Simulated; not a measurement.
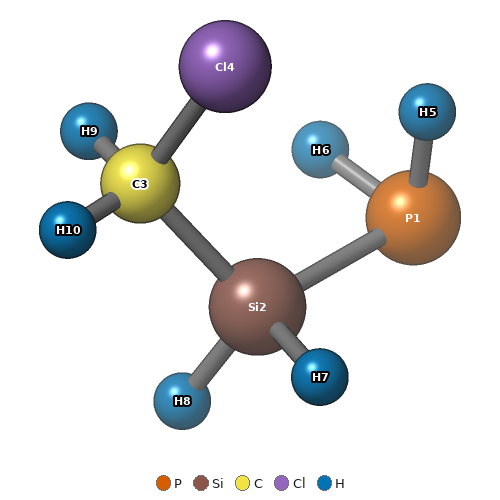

The system is CH6ClPSi, SMILES P[SiH2]CCl; the picture shows the reference structure. First axis: dihedral H5–P1–Si2–C3. Second axis: dihedral P1–Si2–C3–Cl4. Nothing is relaxed (all other coordinates rigid). The scan uses an 8 × 8 grid. Energies: kJ/mol, counted from the lowest grid point. Energies and slopes of some neighbouring points disagree (a jump in structure or state, or too coarse a mesh). Computed with an electronic-structure code, RKS PBE-D4/def2-SVP.

Its coordinates:

```xyz
10

P    -2.0021    0.2068   -0.8661
Si   -0.2734   -0.8951    0.1163
C     1.2161    0.2370    0.5066
Cl    1.8307    1.0104   -1.0064
H    -1.0906    0.9645   -1.6878
H    -2.0194    1.2138    0.1675
H     0.1866   -1.9915   -0.8028
H    -0.7548   -1.5029    1.4093
H     0.9383    1.0449    1.2129
H     2.0518   -0.3391    0.9534
```

Range: dihedral H5–P1–Si2–C3 from −180 to 135°; dihedral P1–Si2–C3–Cl4 from −180 to 135°.

Q: Predict the map.

A: The lowest grid point is at dihedral H5–P1–Si2–C3 = 45°, dihedral P1–Si2–C3–Cl4 = −45°. Some other grid points that lie below all their computed neighbours, which need not make them true minima: dihedral H5–P1–Si2–C3 = 45°, dihedral P1–Si2–C3–Cl4 = 45° (0.27 kJ/mol higher); dihedral H5–P1–Si2–C3 = 45°, dihedral P1–Si2–C3–Cl4 = −180° (0.6 kJ/mol higher); dihedral H5–P1–Si2–C3 = −180°, dihedral P1–Si2–C3–Cl4 = −45° (3.4 kJ/mol higher). The highest grid point, dihedral H5–P1–Si2–C3 = 0°, dihedral P1–Si2–C3–Cl4 = 0°, lies 21.6 kJ/mol above the lowest.

```
dihedral P1–Si2–C3–Cl4 ↓, dihedral H5–P1–Si2–C3 →  −180  −135   −90   −45     0    45    90   135
                                              135  14.9  18.7  14.9  17.8  18.3  11.0  17.3  17.8
                                               90  11.3  14.5  10.2  11.1  13.4   6.0  13.4  14.6
                                               45   6.1   9.0   3.9   5.9   6.4   0.3   4.8   6.8
                                                0  12.4  20.1  13.2  15.3  21.6  12.9  21.0  16.1
                                              −45   3.4   8.8   6.6   6.5   5.3   0.0   5.9   6.3
                                              −90   9.6  14.3  11.4  14.0  14.0   5.7  12.7  11.4
                                             −135  14.5  18.8  15.3  17.4  17.9  11.0  17.5  18.2
                                             −180   5.2   9.0   5.7   7.8   7.3   0.6   6.6   8.2
```

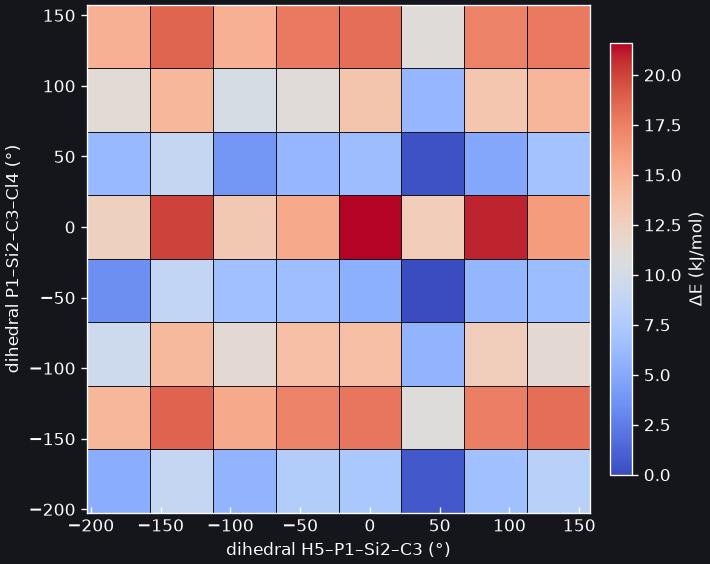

The picture shows one coloured cell a grid point.

The whole map (64 points run) took 15 min on 1 thread of Intel(R) Xeon(R) Processor @ 2.50GHz (Skylake/Cascade Lake) (shared host).
